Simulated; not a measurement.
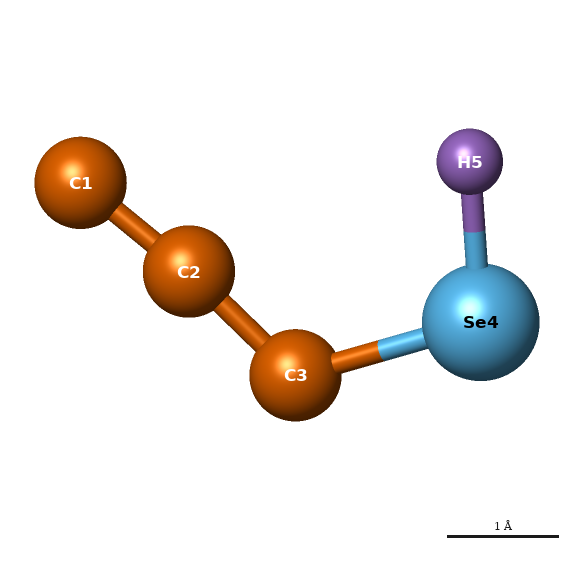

Charge −1, singlet. Computed geometry: PBE0-D4/def2-TZVPD optimisation. No frequency run is at hand to confirm it as a minimum.

Give the bond lengths.

```csv
bond,length (Å)
C1–C2,1.268
C2–C3,1.346
C3–Se4,1.858
Se4–H5,1.505
```

A run of the PBE0-D4/def2-TZVPD calculation behind this (5 atoms in its input) took 68 s of wall time on 2 threads of Intel Xeon Platinum 8259CL. The host was shared, so the time is rough. The program was a development build.
